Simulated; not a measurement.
System: the Po⁵⁹⁺ ion, configuration [Ar] 3d7 (3d3/2: 4, 3d5/2: 3). Theory: Dirac Kohn-Sham, PBE, spin-unpolarised, spherical densities, finite nucleus (computed with the in-house radial solver).

```
Z 84
configuration [Ar] 3d7
relativity Dirac
functional pbe,pbe
spin unpolarised
j_filling energy
nucleus finite rms 5.5628 fm
c 137.035999084
```

Wanted: the electron density ρ(r) on a logarithmic scale.

The density falls from 1.5×10⁶ electrons/bohr³ at the inner end (r = 0.00060 bohr) to 0.001 at r = 0.548 bohr, a common measure of the size of an atom or ion. The steps in the slope mark the shells; the radial density has its minima at 0.021 and 0.094 bohr.

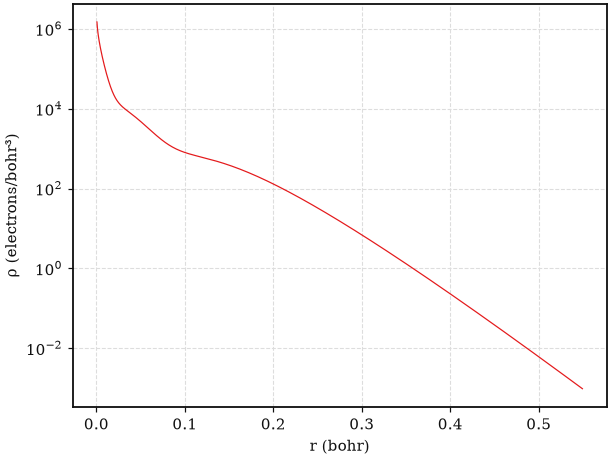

Timing: the run behind this took 0.09 s (wall time) on one thread (processor not recorded).
